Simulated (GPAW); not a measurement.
# 1T-PbI2 monolayer in an electric field

How does 1T-PbI2 monolayer screen a perpendicular field?

Program: GPAW 26.7.0. Level of theory: GPAW, PAW setups; layer in a repeated cell with vacuum, relaxation of atoms and in-plane cell, in the first sound run; inputs show where later runs differ. Results are calculated unless marked as measured.

### 1. Starting point

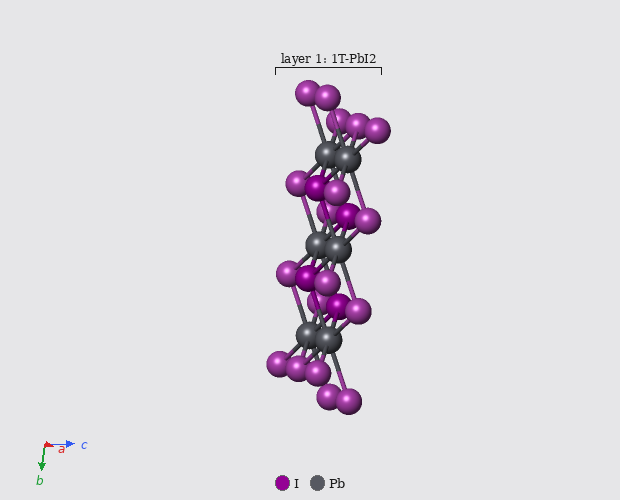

The cell as given, from the side, with the c axis across the page (iodine purple, lead dark grey). 1×2×1 cells are drawn. Some periodic images of atoms are drawn too.

The cell holds 3 atoms: 2 I and 1 Pb. Cell: a = 4.660 Å, b = 4.660 Å, c = 15.789 Å, α = 90.0°, β = 90.0°, γ = 120.0°. Vacuum lies along c.

### 2. Relaxing the atoms

Forces are removed first; all later runs use this geometry.

Input file run.py:

```python
import json
import numpy as np
from ase import Atoms
from ase.filters import FrechetCellFilter
from ase.optimize import BFGS
from gpaw import GPAW, PW

slab = Atoms(
    ['I', 'Pb', 'I'],
    positions=[
        [2.33000, 1.34523, 7.00000],
        [0.00000, 0.00000, 7.89443],
        [-0.00000, 2.69045, 8.78885]],
    cell=[[4.66, 0.0, 0.0], [-2.33, 4.03568, 0.0], [0.0, 0.0, 15.7889]],
    pbc=[True, True, True])

slab.calc = GPAW(mode=PW(600), xc='PBE', kpts={'size': (9, 9, 1), 'gamma': True},
                 occupations={'name': 'fermi-dirac', 'width': 0.05}, nbands='200%',
                 convergence={'density': 1e-05}, maxiter=200,
                 symmetry={'tolerance': 1e-3}, txt='slab.txt')
result = {}
# The in-plane cell is free; stress needs a cell that repeats along all three vectors
path = []
opt = BFGS(FrechetCellFilter(slab, mask=[1, 1, 0, 0, 0, 1]), maxstep=0.2)
opt.attach(lambda: path.append((slab.get_potential_energy(), slab.positions.tolist(), slab.get_forces().tolist())))
result['relaxed'] = bool(opt.run(fmax=0.02, steps=45))
result['path'] = path
result['cell'] = slab.cell.tolist()
print('in-plane lattice', slab.cell.cellpar().round(4)[[0, 1, 5]])
energy = slab.get_potential_energy()
fermi = slab.calc.get_fermi_level()
v = slab.calc.get_electrostatic_potential().mean((0, 1)) - fermi
n = slab.calc.get_pseudo_density().mean((0, 1))
L = slab.cell[2, 2]
z = np.arange(len(v)) * L / len(v)
low, high = slab.positions[:, 2].min(), slab.positions[:, 2].max()
below, above = np.interp([low - 4.8, high + 4.8], z, v)
slopes = [np.interp(x, z, np.gradient(v, z)) for x in (low - 4.8, high + 4.8)]
eps = np.array([[slab.calc.get_eigenvalues(k, s) for k in range(len(slab.calc.get_ibz_k_points()))]
                for s in range(slab.calc.get_number_of_spins())]) - fermi
top, bottom = eps[eps < 0].max(), eps[eps > 0].min()
dipole = slab.get_dipole_moment()[2]
print(f'energy {energy:.4f} eV, Fermi level {fermi:.4f} eV, dipole {dipole:.5f} e A')
print(f'potential 4.8 A off the faces, from the Fermi level: lower {below:.4f} eV, upper {above:.4f} eV')
print(f'slope of the potential there: lower {slopes[0]:.5f}, upper {slopes[1]:.5f} eV/A')
print(f'nearest levels on the mesh: {top:.4f} and {bottom:.4f} eV')
print('magnetic moment', round(slab.get_magnetic_moment(), 3))
result.update(energy=energy, fermi=fermi, dipole=dipole, below=below, above=above, slopes=slopes, edges=[top, bottom],
              z=z.tolist(), v=v.tolist(), n=n.tolist(), positions=slab.positions.tolist(),
              forces=slab.get_forces(apply_constraint=False).tolist(), moments=slab.get_magnetic_moments().tolist())
json.dump(result, open('result.json', 'w'))
```

On the command line:

```
$ OMP_NUM_THREADS=1 OPENBLAS_NUM_THREADS=1 python run.py
```

The log of the run:

```text
Step          Energy          fmax
BFGS:    0       -4.924778        6.866209
BFGS:    1       -6.467068        4.498519
BFGS:    2       -8.024118        1.258481
BFGS:    3       -8.272228        0.681560
BFGS:    4       -8.320843        0.452228
BFGS:    5       -8.332690        0.375275
BFGS:    6       -8.353484        0.494101
BFGS:    7       -8.400644        0.702732
BFGS:    8       -8.485716        0.890832
BFGS:    9       -8.585071        0.890349
BFGS:   10       -8.706553        0.629023
BFGS:   11       -8.801668        0.044372
BFGS:   12       -8.802270        0.007563
in-plane lattice [  4.6664   4.6664 120.    ]
energy -8.8023 eV, Fermi level -1.6292 eV, dipole -0.00052 e A
potential 4.8 A off the faces, from the Fermi level: lower 5.3503 eV, upper 5.3513 eV
slope of the potential there: lower -0.00050, upper -0.00030 eV/A
nearest levels on the mesh: -1.1047 and 1.3937 eV
magnetic moment 0.0
```

Elapsed: 15 min, on 1 thread of Arm Neoverse V1, shared host; peak memory 0.53 GiB.

This step gave:

* dipole along the normal: -5.17e-4 e·Å
* levels nearest the Fermi level on the mesh: -1.105, 1.394 eV from the Fermi level

Electrostatic potential energy of an electron (without an applied field's), less the Fermi level, planar mean against z:

```tsv
z (Å)	electrostatic potential energy of an electron (without an applied field's), less the Fermi level, planar mean (eV)
0	5.35
1	5.35
2	5.35
3	5.34
4	5.24
5	3.36
6	-10.2
7	-1.03
8	-10.2
9	-1.50
10	-7.82
11	4.27
12	5.30
13	5.35
14	5.35
15	5.35
```

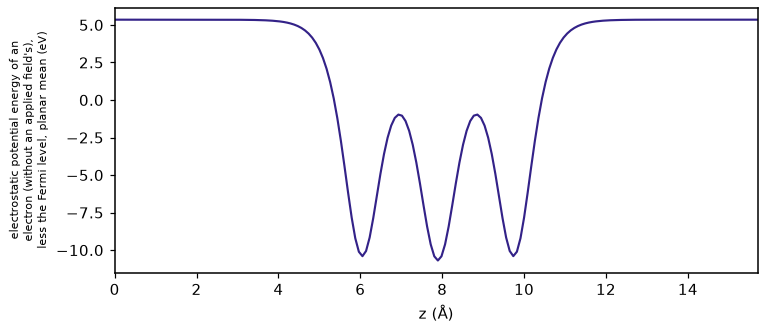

Electrostatic potential energy of an electron (without an applied field's), less the Fermi level, planar mean, plotted against z.

The pseudo valence density, planar mean oscillates, so the rows of the table below give means over windows of 2 Å about each position, cut where the curve ends. Its maxima inside the range that stand out by 2 % of the span (Å: e/Å³): 5.6: 0.203, 6.7: 0.233, 7.9: 0.685, 9.1: 0.233, 10.2: 0.203. Its minima: 6.0: 0.107, 7.0: 0.214, 8.8: 0.214, 9.8: 0.107.

The pseudo valence density, planar mean by z; means over each step:

```tsv
z (Å)	pseudo valence density, planar mean (e/Å³)
2	4.5e-5
4	0.0164
6	0.174
8	0.384
10	0.159
12	0.00910
14	2.4e-5
```

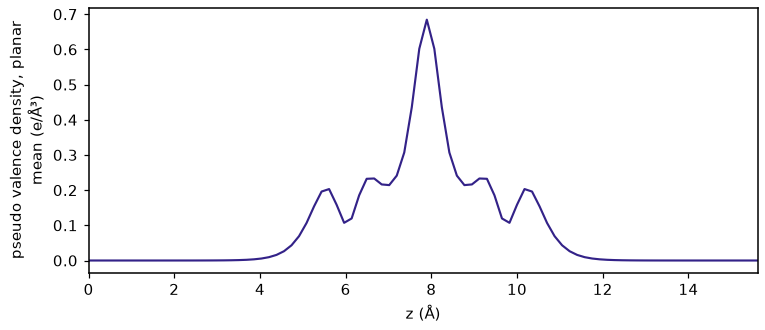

Pseudo valence density, planar mean against z.

The relaxation lowered the energy of the cell by 3.88 eV (energies extrapolated to zero smearing; the optimiser's log prints free energies). The largest force left on a free atom is 0.0073 eV/Å.

### 3. The slab's potential

With the geometry fixed, the planar mean of the potential gives the vacuum level on each side.

This step: GPAW, PAW setups; slab in vacuum (GPAW 26.7.0).

The cell differs from the one that the last finished run ended in (c 15.789 → 17.719 Å).

run.py, as its differences from that of step 2:

```diff
@@ -3,4 +3,2 @@
 from ase import Atoms
-from ase.filters import FrechetCellFilter
-from ase.optimize import BFGS
 from gpaw import GPAW, PW
@@ -10,21 +8,14 @@
     positions=[
-        [2.33000, 1.34523, 7.00000],
-        [0.00000, 0.00000, 7.89443],
-        [-0.00000, 2.69045, 8.78885]],
-    cell=[[4.66, 0.0, 0.0], [-2.33, 4.03568, 0.0], [0.0, 0.0, 15.7889]],
-    pbc=[True, True, True])
+        [2.33320, 1.34708, 7.00000],
+        [0.00000, -0.00000, 8.85939],
+        [-0.00000, 2.69414, 10.71878]],
+    cell=[[4.66639, -0.0, 0.0], [-2.3332, 4.04122, 0.0], [0.0, 0.0, 17.7188]],
+    pbc=[True, True, False])
 
-slab.calc = GPAW(mode=PW(600), xc='PBE', kpts={'size': (9, 9, 1), 'gamma': True},
+slab.calc = GPAW(mode=PW(400), xc='PBE', kpts={'size': (9, 9, 1), 'gamma': True},
                  occupations={'name': 'fermi-dirac', 'width': 0.05}, nbands='200%',
                  convergence={'density': 1e-05}, maxiter=200,
+                 poissonsolver={'dipolelayer': 'xy'},
                  symmetry={'tolerance': 1e-3}, txt='slab.txt')
 result = {}
-# The in-plane cell is free; stress needs a cell that repeats along all three vectors
-path = []
-opt = BFGS(FrechetCellFilter(slab, mask=[1, 1, 0, 0, 0, 1]), maxstep=0.2)
-opt.attach(lambda: path.append((slab.get_potential_energy(), slab.positions.tolist(), slab.get_forces().tolist())))
-result['relaxed'] = bool(opt.run(fmax=0.02, steps=45))
-result['path'] = path
-result['cell'] = slab.cell.tolist()
-print('in-plane lattice', slab.cell.cellpar().round(4)[[0, 1, 5]])
 energy = slab.get_potential_energy()
```

The log of the run:

```text
energy -8.7211 eV, Fermi level -1.6041 eV, dipole -0.00019 e A
potential 4.8 A off the faces, from the Fermi level: lower 4.9192 eV, upper 4.9219 eV
slope of the potential there: lower -0.00011, upper 0.00011 eV/A
nearest levels on the mesh: -1.5360 and 0.9638 eV
magnetic moment 0.0
```

The job ended after 39 s (1 thread; peak memory 0.24 GiB).

This step gave:

```
dipole along the normal                    : -1.86e-4 e·Å
levels nearest the Fermi level on the mesh : -1.536, 0.9638 eV from the Fermi level
upper work function                        : 4.922 eV
lower work function                        : 4.919 eV
upper ionisation energy                    : 6.458 eV
```

Electrostatic potential energy of an electron (without an applied field's), less the Fermi level, planar mean against z:

```tsv
z (Å)	electrostatic potential energy of an electron (without an applied field's), less the Fermi level, planar mean (eV)
0	4.92
2	4.92
4	4.91
6	2.71
8	-1.55
10	-2.17
12	3.94
14	4.92
16	4.92
```

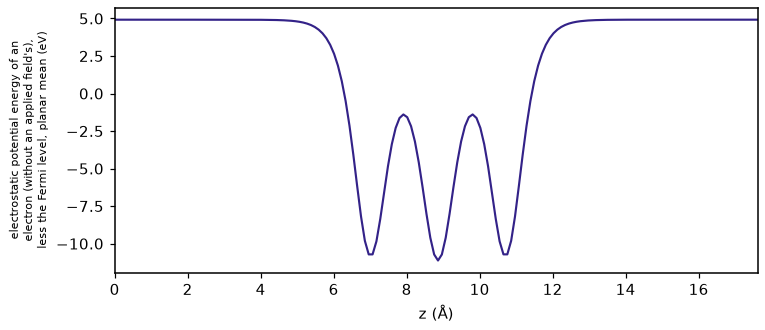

Electrostatic potential energy of an electron (without an applied field's), less the Fermi level, planar mean, plotted against z.

The pseudo valence density, planar mean oscillates, so the rows of the table below give means over windows of 1 Å about each position, cut where the curve ends. Its maxima inside the range that stand out by 2 % of the span (Å: e/Å³): 6.5: 0.206, 7.6: 0.236, 8.9: 0.685, 10.1: 0.236, 11.2: 0.206. Its minima: 7.0: 0.103, 7.8: 0.216, 9.9: 0.216, 10.8: 0.103.

The pseudo valence density, planar mean by z; means over each step:

```tsv
z (Å)	pseudo valence density, planar mean (e/Å³)
3	2.2e-5
4	4.4e-4
5	0.00826
6	0.105
7	0.164
8	0.262
9	0.503
10	0.220
11	0.158
12	0.0599
13	0.00368
14	1.8e-4
15	9.7e-6
```

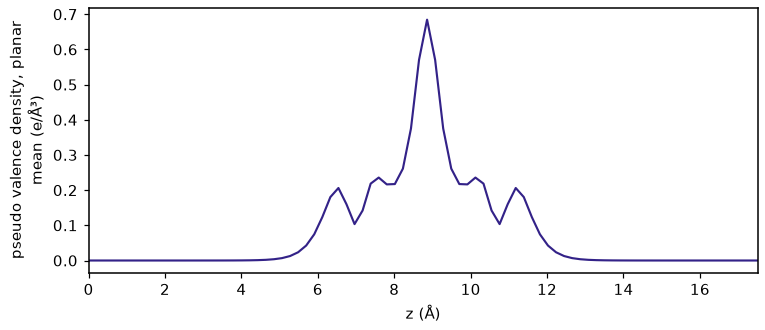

Pseudo valence density, planar mean, plotted against z.

The layer is gapped, so the Fermi level lies somewhere inside the gap, set by smearing and numerics, and these work functions are no property of the material; the band edges below the vacuum level are. The potential is flat to 1.1e-4 eV/Å where it is read, so the vacuum is wide enough.

### 4. Field on

A uniform field along the normal polarises the slab; the atoms stay fixed, so this is the electronic response alone.

run.py, as its differences from that of step 3:

```diff
@@ -4,2 +4,3 @@
 from gpaw import GPAW, PW
+from gpaw.external import ConstantElectricField
 
@@ -18,2 +19,3 @@
                  poissonsolver={'dipolelayer': 'xy'},
+                 external=ConstantElectricField(-0.2, [0, 0, 1]),
                  symmetry={'tolerance': 1e-3}, txt='slab.txt')
```

The log of the run:

```text
energy -8.7327 eV, Fermi level -1.6854 eV, dipole -0.11612 e A
potential 4.8 A off the faces, from the Fermi level: lower 4.4457 eV, upper 5.5602 eV
slope of the potential there: lower -0.00008, upper 0.00018 eV/A
nearest levels on the mesh: -1.4551 and 1.0431 eV
magnetic moment 0.0
```

Run time: 2.2 min. Hardware: 1 thread; peak memory 0.37 GiB.

Numbers from this step:

| Property | Result |
| --- | --- |
| dipole along the normal | -0.1161 e·Å |
| levels nearest the Fermi level on the mesh | -1.455, 1.043 eV from the Fermi level |
| potential below the slab, the applied field's own ramp left out | 4.446 eV from the Fermi level |
| potential above the slab, the applied field's own ramp left out | 5.560 eV from the Fermi level |

Electrostatic potential energy of an electron (without an applied field's), less the Fermi level, planar mean against z:

```tsv
z (Å)	electrostatic potential energy of an electron (without an applied field's), less the Fermi level, planar mean (eV)
0	5.00
1	4.45
2	4.45
3	4.45
4	4.44
5	4.34
6	2.31
7	-11.0
8	-1.62
9	-10.2
10	-1.88
11	-7.13
12	4.54
13	5.50
14	5.56
15	5.56
16	5.56
17	5.56
```

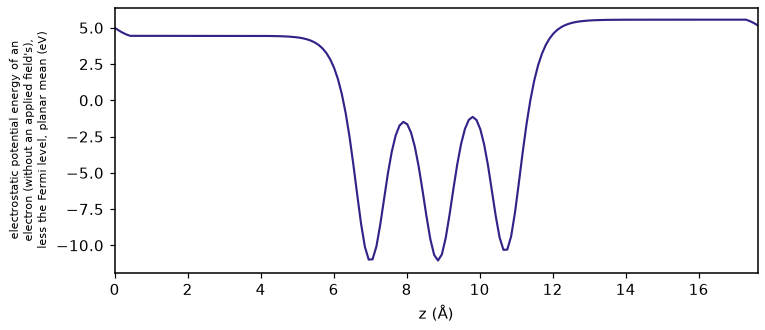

Electrostatic potential energy of an electron (without an applied field's), less the Fermi level, planar mean, plotted against z.

Force by atom:

```tsv
atom	x (eV/Å)	y (eV/Å)	z (eV/Å)	size
I1	0.0000	0.0000	0.0303	0.0303
Pb2	0.0000	0.0000	-0.0784	0.0784
I3	0.0000	0.0000	0.0481	0.0481
```

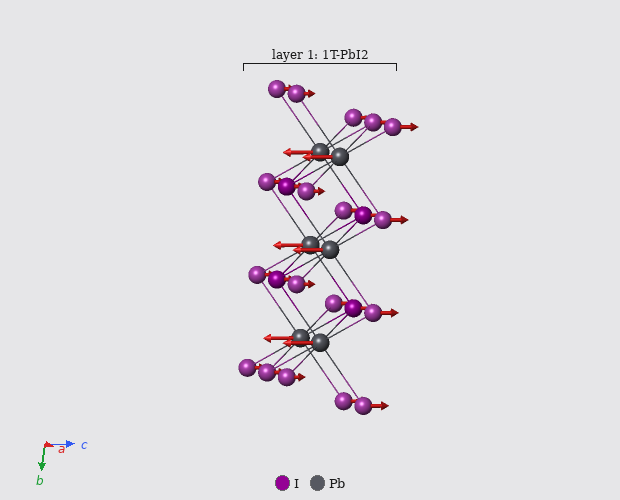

Force as arrows, the longest 0.0784 eV/Å. 1×2×1 cells are drawn. Some periodic images of atoms are drawn too.

The dipole is now -0.116 e Å, against -1.9e-4 in the run without a field.

### 5. Field on

run.py, as its differences from that of step 4:

```diff
@@ -19,3 +19,3 @@
                  poissonsolver={'dipolelayer': 'xy'},
-                 external=ConstantElectricField(-0.2, [0, 0, 1]),
+                 external=ConstantElectricField(-0.1, [0, 0, 1]),
                  symmetry={'tolerance': 1e-3}, txt='slab.txt')
```

The log of the run:

```text
energy -8.7240 eV, Fermi level -1.7095 eV, dipole -0.05805 e A
potential 4.8 A off the faces, from the Fermi level: lower 4.7476 eV, upper 5.3049 eV
slope of the potential there: lower -0.00010, upper 0.00015 eV/A
nearest levels on the mesh: -1.4306 and 1.0687 eV
magnetic moment 0.0
```

Run time: 1.9 min. Hardware: 1 thread; peak memory 0.37 GiB.

Numbers from this step:

```yaml
dipole_along_the_normal: -0.05805 e·Å
levels_nearest_the_fermi_level_on_the_mesh: -1.431, 1.069 eV from the Fermi level
potential_below_the_slab_the_applied_field_s_own_ramp_left_out: 4.748 eV from the Fermi level
potential_above_the_slab_the_applied_field_s_own_ramp_left_out: 5.305 eV from the Fermi level
```

Table of electrostatic potential energy of an electron (without an applied field's), less the Fermi level, planar mean by z:

```tsv
z (Å)	electrostatic potential energy of an electron (without an applied field's), less the Fermi level, planar mean (eV)
0	5.03
1	4.75
2	4.75
3	4.75
4	4.74
5	4.64
6	2.58
7	-10.8
8	-1.52
9	-10.2
10	-1.96
11	-7.29
12	4.30
13	5.25
14	5.30
15	5.30
16	5.30
17	5.30
```

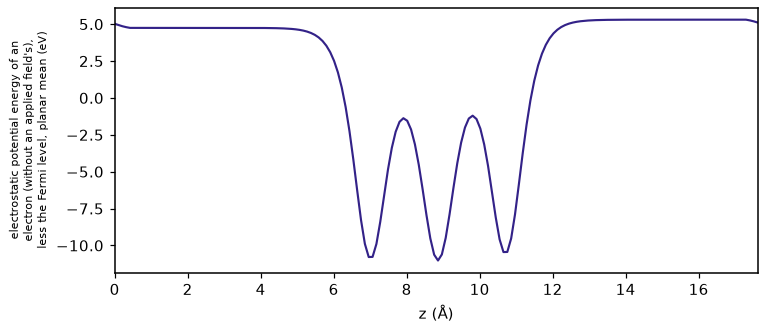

Electrostatic potential energy of an electron (without an applied field's), less the Fermi level, planar mean, plotted against z.

The dipole is now -0.0581 e Å, against -1.9e-4 in the run without a field.

### 6. Field on

run.py, as its differences from that of step 5:

```diff
@@ -19,3 +19,3 @@
                  poissonsolver={'dipolelayer': 'xy'},
-                 external=ConstantElectricField(-0.1, [0, 0, 1]),
+                 external=ConstantElectricField(-0.05, [0, 0, 1]),
                  symmetry={'tolerance': 1e-3}, txt='slab.txt')
```

The log of the run:

```text
energy -8.7218 eV, Fermi level -1.7160 eV, dipole -0.02903 e A
potential 4.8 A off the faces, from the Fermi level: lower 4.8933 eV, upper 5.1719 eV
slope of the potential there: lower -0.00011, upper 0.00014 eV/A
nearest levels on the mesh: -1.4241 and 1.0756 eV
magnetic moment 0.0
```

Wall time 1.9 min (1 thread); peak memory 0.37 GiB.

Electrostatic potential energy of an electron (without an applied field's), less the Fermi level, planar mean against z:

```tsv
z (Å)	electrostatic potential energy of an electron (without an applied field's), less the Fermi level, planar mean (eV)
0	5.03
2	4.89
4	4.89
6	2.70
8	-1.48
10	-2.01
12	4.18
14	5.17
16	5.17
```

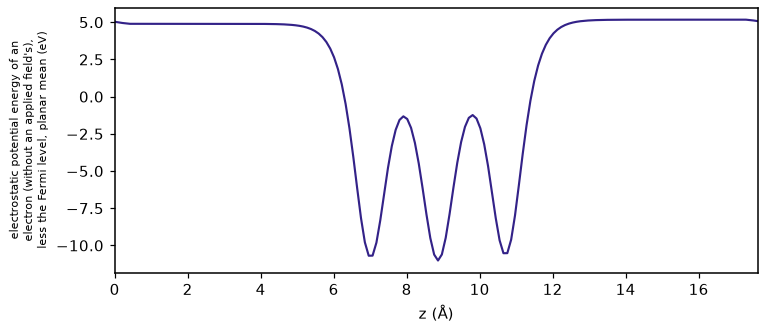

Electrostatic potential energy of an electron (without an applied field's), less the Fermi level, planar mean, plotted against z.

### 7. Field on

run.py, as its differences from that of step 6:

```diff
@@ -19,3 +19,3 @@
                  poissonsolver={'dipolelayer': 'xy'},
-                 external=ConstantElectricField(-0.05, [0, 0, 1]),
+                 external=ConstantElectricField(0.05, [0, 0, 1]),
                  symmetry={'tolerance': 1e-3}, txt='slab.txt')
```

The log of the run:

```text
energy -8.7218 eV, Fermi level -1.7160 eV, dipole 0.02903 e A
potential 4.8 A off the faces, from the Fermi level: lower 5.1718 eV, upper 4.8932 eV
slope of the potential there: lower -0.00014, upper 0.00011 eV/A
nearest levels on the mesh: -1.4241 and 1.0756 eV
magnetic moment 0.0
```

Run time: 1.9 min. Hardware: 1 thread; peak memory 0.37 GiB.

Table of electrostatic potential energy of an electron (without an applied field's), less the Fermi level, planar mean by z:

```tsv
z (Å)	electrostatic potential energy of an electron (without an applied field's), less the Fermi level, planar mean (eV)
0	5.03
1	5.17
2	5.17
3	5.17
4	5.17
5	5.05
6	2.95
7	-10.5
8	-1.40
9	-10.2
10	-2.11
11	-7.58
12	3.92
13	4.84
14	4.89
15	4.89
16	4.89
17	4.89
```

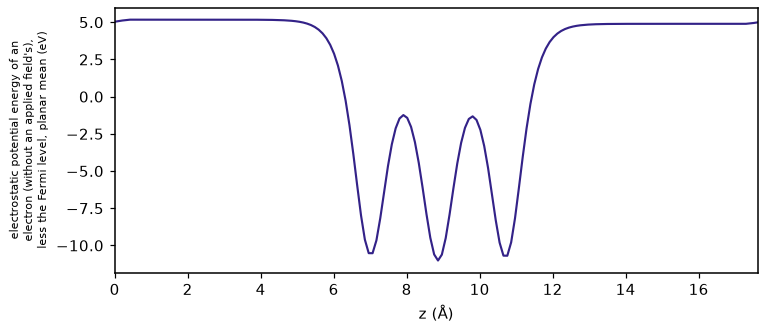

Electrostatic potential energy of an electron (without an applied field's), less the Fermi level, planar mean, plotted against z.

### 8. In a field

run.py, as its differences from that of step 7:

```diff
@@ -19,3 +19,3 @@
                  poissonsolver={'dipolelayer': 'xy'},
-                 external=ConstantElectricField(0.05, [0, 0, 1]),
+                 external=ConstantElectricField(0.1, [0, 0, 1]),
                  symmetry={'tolerance': 1e-3}, txt='slab.txt')
```

The log of the run:

```text
energy -8.7240 eV, Fermi level -1.7094 eV, dipole 0.05806 e A
potential 4.8 A off the faces, from the Fermi level: lower 5.3048 eV, upper 4.7475 eV
slope of the potential there: lower -0.00015, upper 0.00010 eV/A
nearest levels on the mesh: -1.4307 and 1.0686 eV
magnetic moment 0.0
```

Wall time 1.9 min (1 thread); peak memory 0.37 GiB.

The dipole is now 0.0581 e Å, against -1.9e-4 in the run without a field.

(Continued in part 2 of 2.)

[Logs are printed without paths, hosts, clocks, repeated set-up lines and the standing remarks that a program may print on its own settings, such as how far it seeks lower states.]

[Hosts, paths, dates, database ids (printed as entryN), source tags and the programs' standing remarks are cut or masked in the printed files.]
